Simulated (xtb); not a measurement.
# Geometry relaxation, with input and output: C3H6Cl2 (part 1 of 2)

C3H6Cl2, SMILES CC(C)(Cl)Cl, computed with GFN1-xTB, ALPB solvent toluene (xtb 6.7.1).

The geometry was optimised with GFN1-xTB.

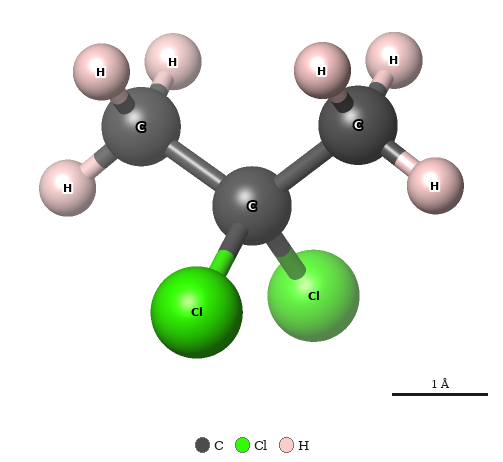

The input geometry (ball-and-stick view, seen at a tilt).

## Input file (coord)
```
$coord
     -2.272830301871     -0.070278914575      0.919087197973  c
     -0.116066978575      0.476929079333     -0.888681504628  c
      2.404941055244     -0.472544914724      0.092275326665  c
     -0.765244594167     -1.009964127306     -3.837901478286  cl
      0.085585696184      3.802922647719     -1.365856248357  cl
     -1.920755427592      0.848127981993      2.728405475996  h
     -2.441866303719     -2.101451039629      1.213827781631  h
     -4.039478564000      0.640825026122      0.142050712788  h
      2.847212557451      0.438548741742      1.885436446323  h
      3.893327145521     -0.041838536399     -1.260371736080  h
      2.325213510046     -2.511332636060      0.371746923236  h
$end
```

## File detailed.inp
```
$gbsa
   gbsagrid=vtight
$end
```

Launch command:
```bash
xtb coord --alpb toluene -o --gfn 1 --input detailed.inp --parallel 1 | tee xtb.out
```

## Output
```
* xtb version 6.7.1
   ID    Z sym.   atoms
    1    6 c      1-3
    2   17 cl     4, 5
    3    1 h      6-11

           -------------------------------------------------
          |                Calculation Setup                |
           -------------------------------------------------

          program call               : xtb coord --alpb toluene -o --gfn 1 --input detailed.inp --parallel 1
          coordinate file            : coord
          omp threads                :                     1

########################################################################
[WARNING] Please study the warnings concerning your input carefully
-1- readin_getIntValue: could not parse 'vtight'
########################################################################

           -------------------------------------------------
          |                 G F N 1 - x T B                 |
           -------------------------------------------------

      * Hamiltonian:
        H0-scaling (s, p, d)           1.850000    2.250000    2.000000
        zeta-weighting                 0.000000
      * Dispersion:
        s8                             2.400000
        a1                             0.630000
        a2                             5.000000
        s9                             0.000000
      * Repulsion:
        kExp                           1.500000
        rExp                           1.000000
      * Coulomb:
        alpha                          2.000000
        third order                    atomic
        anisotropic                    false
      * Halogen bond correction:
        rad-scale                      1.300000
        damping                        0.440000

      * Solvation model:               ALPB
        Solvent                        toluene
        Parameter file                 internal GFN1-xTB/ALPB
        Dielectric constant                2.3741E+00
        Reference state                gsolv [1 M gas/solution]
        Free energy shift                  3.5550E-03 Eh       2.2308E+00 kcal/mol
        Temperature                        2.9815E+02 K
        Density                            8.6700E-01 kg/L
        Solvent mass                       9.2140E+01 g/mol
        Interaction kernel             P16
        Born radius scaling (c1)           1.4996E+00
        Born radii integrator          GBOBC
        Born offset                        0.0000E+00 a0       0.0000E+00 AA
        H-bond correction              false
        Ion screening                  false
        Surface tension                    1.0000E-05 Eh       1.5569E+01 dyn/cm
        Grid points                               230 per atom

          ...................................................
          :                      SETUP                      :
          :.................................................:
          :  # basis functions                  44          :
          :  # atomic orbitals                  42          :
          :  # shells                           24          :
          :  # electrons                        32          :
          :  # halogen bonds                     0          :
          :  max. iterations                   250          :
          :  Hamiltonian                  GFN1-xTB          :
          :  restarted?                      false          :
          :  GBSA solvation                   true          :
          :  PC potential                    false          :
          :  electronic temp.          300.0000000     K    :
          :  accuracy                    1.0000000          :
          :  -> integral cutoff          0.2500000E+02      :
          :  -> integral neglect         0.1000000E-07      :
          :  -> SCF convergence          0.1000000E-05 Eh   :
          :  -> wf. convergence          0.2000000E-04 e    :
          :  Broyden damping             0.4000000          :
          :  net charge                          0          :
          :  unpaired electrons                  0          :
          ...................................................

 iter      E             dE          RMSdq      gap      omega  full diag
   1    -18.1810171 -0.181810E+02  0.711E+00    6.95       0.0  T
   2    -18.2339783 -0.529613E-01  0.436E+00    6.43       1.0  T
   3    -18.2335292  0.449143E-03  0.128E+00    6.60       1.0  T
   4    -18.2360434 -0.251426E-02  0.134E-01    6.48       1.0  T
   5    -18.2360907 -0.472816E-04  0.167E-02    6.48       1.8  T
   6    -18.2360921 -0.139397E-05  0.477E-03    6.48       6.3  T
   7    -18.2360924 -0.272191E-06  0.441E-04    6.48      68.4  T
   8    -18.2360924 -0.110330E-08  0.199E-04    6.48     151.7  T
   9    -18.2360924 -0.354319E-09  0.195E-05    6.48    1544.4  T

   *** convergence criteria satisfied after 9 iterations ***

         #    Occupation            Energy/Eh            Energy/eV
      -------------------------------------------------------------
         1        2.0000           -0.9172945             -24.9609
       ...           ...                  ...                  ...
        10        2.0000           -0.5197156             -14.1422
        11        2.0000           -0.5114025             -13.9160
        12        2.0000           -0.5074336             -13.8080
        13        2.0000           -0.4713123             -12.8251
        14        2.0000           -0.4703987             -12.8002
        15        2.0000           -0.4597117             -12.5094
        16        2.0000           -0.4584913             -12.4762 (HOMO)
        17                         -0.2202369              -5.9930 (LUMO)
        18                         -0.1958812              -5.3302
        19                         -0.1384650              -3.7678
        20                         -0.1333202              -3.6278
        21                         -0.0894180              -2.4332
       ...                                ...                  ...
        42                          0.4443228              12.0906
      -------------------------------------------------------------
                  HL-Gap            0.2382544 Eh            6.4832 eV
             Fermi-level           -0.3393641 Eh           -9.2346 eV

 SCC (total)                   0 d,  0 h,  0 min,  0.006 sec
 SCC setup                      ...        0 min,  0.000 sec (  2.572%)
 Dispersion                     ...        0 min,  0.000 sec (  0.351%)
 classical contributions        ...        0 min,  0.000 sec (  0.134%)
 integral evaluation            ...        0 min,  0.001 sec ( 24.549%)
 iterations                     ...        0 min,  0.002 sec ( 26.944%)
 molecular gradient             ...        0 min,  0.003 sec ( 44.426%)
 printout                       ...        0 min,  0.000 sec (  0.911%)

         :::::::::::::::::::::::::::::::::::::::::::::::::::::
         ::                     SUMMARY                     ::
         :::::::::::::::::::::::::::::::::::::::::::::::::::::
         :: total energy             -18.102195633585 Eh    ::
         :: total w/o Gsasa/hb       -18.096419104220 Eh    ::
         :: gradient norm              0.002963799350 Eh/a0 ::
         :: HOMO-LUMO gap              6.483231308876 eV    ::
         ::.................................................::
         :: SCC energy               -18.236092399038 Eh    ::
         :: -> electrostatic           0.008131118992 Eh    ::
         :: -> Gsolv                  -0.007042529643 Eh    ::
         ::    -> Gelec               -0.001266000278 Eh    ::
         ::    -> Gsasa               -0.009331509459 Eh    ::
         ::    -> Ghb                  0.000000000000 Eh    ::
         ::    -> Gshift               0.003554980094 Eh    ::
         :: repulsion energy           0.138398077502 Eh    ::
         :: dispersion energy         -0.004501312049 Eh    ::
         :: halogen bond corr.         0.000000000000 Eh    ::
         :: add. restraining           0.000000000000 Eh    ::
         :: total charge               0.000000000000 e     ::
         :::::::::::::::::::::::::::::::::::::::::::::::::::::

      -----------------------------------------------------------
     |                   =====================                   |
     |                        A N C O P T                        |
     |                   =====================                   |
     |               Approximate Normal Coordinate               |
     |                Rational Function Optimizer                |
      -----------------------------------------------------------
      -----------------------------------------------------------
     |                   =====================                   |
     |                        A N C O P T                        |
     |                   =====================                   |
     |               Approximate Normal Coordinate               |
     |                Rational Function Optimizer                |
      -----------------------------------------------------------

          ...................................................
          :                      SETUP                      :
          :.................................................:
          :   optimization level            normal          :
          :   max. optcycles                   200          :
          :   ANC micro-cycles                  20          :
          :   degrees of freedom                27          :
          :.................................................:
          :   RF solver                   davidson          :
          :   write xtbopt.log                true          :
          :   linear?                        false          :
          :   energy convergence         0.5000000E-05 Eh   :
          :   grad. convergence          0.1000000E-02 Eh/α :
          :   maxmium RF displ.          1.0000000          :
          :   Hlow (freq-cutoff)         0.1000000E-01      :
          :   Hmax (freq-cutoff)         5.0000000          :
          :   S6 in model hess.         20.0000000          :
          ...................................................

generating ANC from exact Hessian ...
Using Lindh-Hessian (1995)
 Shifting diagonal of input Hessian by    5.0129355562007413E-004
 Lowest  eigenvalues of input Hessian
    0.000000    0.000000    0.000000    0.000000    0.000000    0.000000
    0.010000    0.011786    0.013673    0.028463    0.029519    0.032430
    0.041929    0.059900    0.060489    0.064559    0.101684    0.121458
 Highest eigenvalues
    1.106993    1.107523    1.125518    1.186649    1.196849    1.239497

........................................................................
.............................. CYCLE    1 ..............................
........................................................................

 iter      E             dE          RMSdq      gap      omega  full diag
   1    -18.2360924 -0.182361E+02  0.534E-07    6.48       0.0  T
   2    -18.2360924  0.248690E-13  0.176E-07    6.48  100000.0  T
   3    -18.2360924 -0.355271E-14  0.224E-08    6.48  100000.0  T
     SCC iter.                  ...        0 min,  0.001 sec
     gradient                   ...        0 min,  0.002 sec
 * total energy  :   -18.1021956 Eh     change       -0.1087130E-11 Eh
   gradient norm :     0.0029635 Eh/α   predicted     0.0000000E+00 (-100.00%)
   displ. norm   :     0.0144506 α      lambda       -0.1832927E-04
   maximum displ.:     0.0114885 α      in ANC's #7, #3, #8, ...

........................................................................
.............................. CYCLE    2 ..............................
........................................................................

 iter      E             dE          RMSdq      gap      omega  full diag
   1    -18.2358984 -0.182359E+02  0.431E-03    6.48       0.0  T
   2    -18.2358984 -0.648534E-07  0.262E-03    6.48      11.5  T
   3    -18.2358984 -0.859058E-08  0.861E-04    6.48      35.0  T
   4    -18.2358984 -0.887919E-09  0.336E-04    6.48      89.8  T
   5    -18.2358984 -0.120895E-09  0.815E-05    6.48     369.8  T
   6    -18.2358984 -0.865441E-11  0.188E-06    6.48   16051.8  T
     SCC iter.                  ...        0 min,  0.001 sec
     gradient                   ...        0 min,  0.002 sec
 * total energy  :   -18.1022067 Eh     change       -0.1106000E-04 Eh
   gradient norm :     0.0014595 Eh/α   predicted    -0.9166800E-05 ( -17.12%)
   displ. norm   :     0.0101552 α      lambda       -0.4890592E-05
   maximum displ.:     0.0083093 α      in ANC's #3, #20, #18, ...

........................................................................
.............................. CYCLE    3 ..............................
........................................................................

 iter      E             dE          RMSdq      gap      omega  full diag
   1    -18.2357458 -0.182357E+02  0.377E-03    6.46       0.0  T
   2    -18.2357458 -0.606041E-07  0.236E-03    6.46      12.8  T
   3    -18.2357458 -0.632355E-08  0.108E-03    6.46      27.9  T
   4    -18.2357458 -0.952717E-09  0.272E-04    6.46     111.0  T
   5    -18.2357458 -0.100343E-09  0.734E-05    6.46     410.7  T
   6    -18.2357458 -0.871836E-11  0.210E-06    6.46   14336.9  T
     SCC iter.                  ...        0 min,  0.001 sec
     gradient                   ...        0 min,  0.003 sec
 * total energy  :   -18.1022089 Eh     change       -0.2243201E-05 Eh
   gradient norm :     0.0004693 Eh/α   predicted    -0.2444102E-05 (   8.96%)
   displ. norm   :     0.0066640 α      lambda       -0.8036635E-06
   maximum displ.:     0.0063122 α      in ANC's #3, #12, #8, ...

   *** GEOMETRY OPTIMIZATION CONVERGED AFTER 3 ITERATIONS ***

------------------------------------------------------------------------
 total energy gain   :        -0.0000133 Eh       -0.0083 kcal/mol
 total RMSD          :         0.0062398 a0        0.0033 Å
 total power (kW/mol):        -0.0116425 (step)   -2.2663 (real)
------------------------------------------------------------------------
```

Cost: the xtb run behind this (11 atoms in its input) needed 0.04 s of wall time on one thread of AMD EPYC 9R45 (Zen 5). The host was shared with other jobs.
